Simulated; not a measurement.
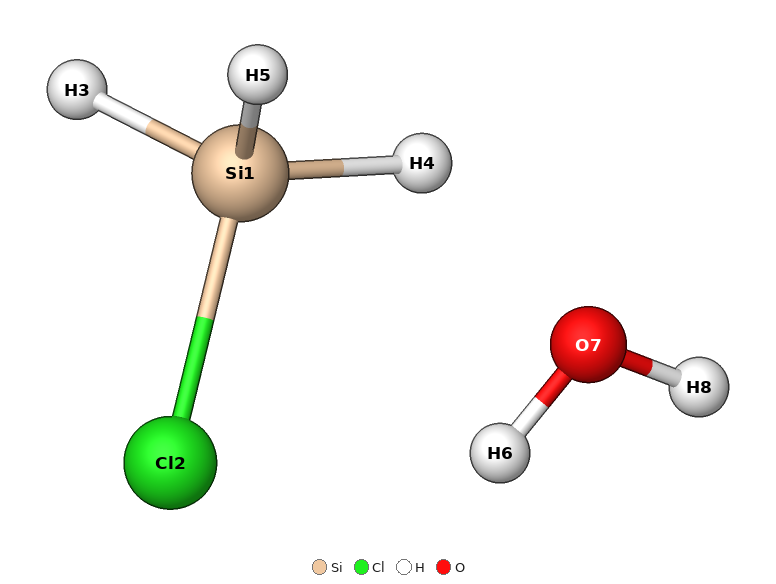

Harmonic vibrations computed with RKS PBE0-D4/def2-TZVP at a stationary point of the same level.

How many imaginary frequencies does it have?

Answer. A minimum: no imaginary frequency, and the lowest mode lies at 75 cm⁻¹.

How many vibrational modes are there, and where do they lie?

Answer. 18 modes: 75, 99, 115, 150, 211, 281, 535, 650, 653, 930, 940, 957, 1628, 2243, 2268, 2286, 3832, 3941 cm⁻¹.

The PBE0-D4/def2-TZVP vibrational analysis behind this (8 atoms in its input) needed 41 s of wall time on 2 threads (processor not recorded). The program was a development build.
